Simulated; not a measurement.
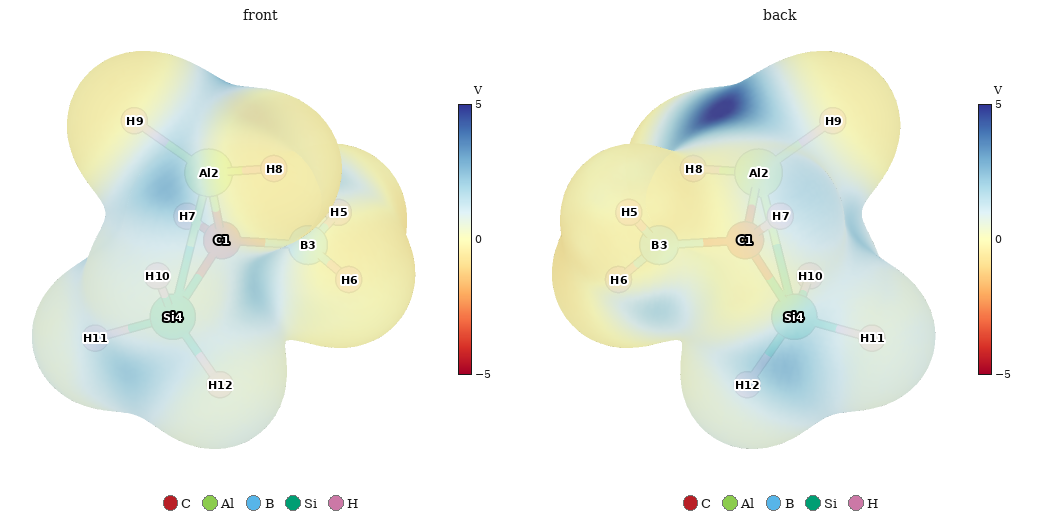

The picture shows: CH₈AlBSi. The electrostatic potential painted on the density surface at 0.004 e/bohr³, seen from the front and from behind; red is negative and blue positive.

Geometry: B3LYP-D3(BJ)/def2-SVP.

Theory: isolated molecule in a Gaussian basis; Kohn-Sham density functional theory, functional PBE0.

Input

```
basis:
  gaussian:
    orbitals: def2-TZVPD
crystal:
  periodic: [false, false, false]
  atoms:
    - symbol: C
      position_ang: [-1.332770, 1.140755, 0.899353]
    - symbol: Al
      position_ang: [-0.968169, 2.349435, 2.481306]
    - symbol: B
      position_ang: [-1.339626, 2.054192, -0.312097]
    - symbol: Si
      position_ang: [0.241701, 0.254898, 1.372668]
    - symbol: H
      position_ang: [-2.368411, 2.320114, -0.890350]
    - symbol: H
      position_ang: [-0.316789, 2.580028, -0.692985]
    - symbol: H
      position_ang: [-2.250384, 0.571520, 1.110025]
    - symbol: H
      position_ang: [-0.152307, 3.685390, 2.287465]
    - symbol: H
      position_ang: [-1.680808, 1.924031, 3.825621]
    - symbol: H
      position_ang: [0.716684, 1.059136, 2.608459]
    - symbol: H
      position_ang: [0.049196, -1.126308, 1.884765]
    - symbol: H
      position_ang: [1.368072, 0.355419, 0.412372]
hamiltonian:
  xc: pbe0
output: {forces: true, orbitals: {seedname: orbitals}}
```

Command:

```sh
dft run input.yaml --threads 2 --pin off --max-ram 4350MiB --events-out events.jsonl --progress --plain --runs-dir runs
```

> Describe the electrostatic potential map.

The most negative region (about −0.6 V, or −14 kcal/mol for a unit charge) lies over H5, the most positive (about +4.6 V, or +106 kcal/mol for a unit charge) over Al2.

> How polar is the molecule by this calculation?

Its dipole moment is 1.55 D.

Timing: the run behind this (12 atoms in its input) needed 9.9 s on 2 threads of Arm Neoverse V1. The host was shared, so the time is rough. The program was a development build.
